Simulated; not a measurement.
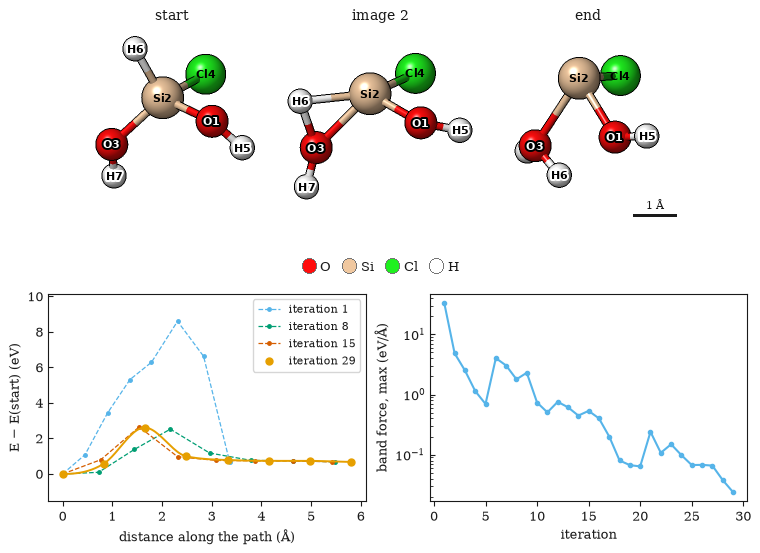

A search for the minimum-energy path of SiH$_{3}$O$_{2}$Cl by the nudged elastic band. Images are numbered from 0 (start) to 7 (end). The plot follows the band through its iterations. A ball-and-stick model, seen at a tilt.

Computed with RKS PBE0-D4/6-31G. Run with 6 movable images; no climbing image; force threshold 0.03 eV/Å; iteration limit 60; starting path through a guess of the saddle point.

Q: How did the profile develop, and is the result final?

A: The run is converged, with reservations. The band converged in 29 iterations. The largest component of the band force went from 33 to 0.024 eV/Å. No image climbed, so unless symmetry puts the highest image on the saddle point, the true maximum along this path can be higher. The first iteration put the highest image at 8.60 eV. Forward barrier 2.61 eV, backward barrier 1.93 eV, with image 2 at the top; the reaction energy is +0.68 eV.

The run took 6.4 min on 1 thread of Arm Neoverse V1, on a shared host, peak memory 0.11 GiB.
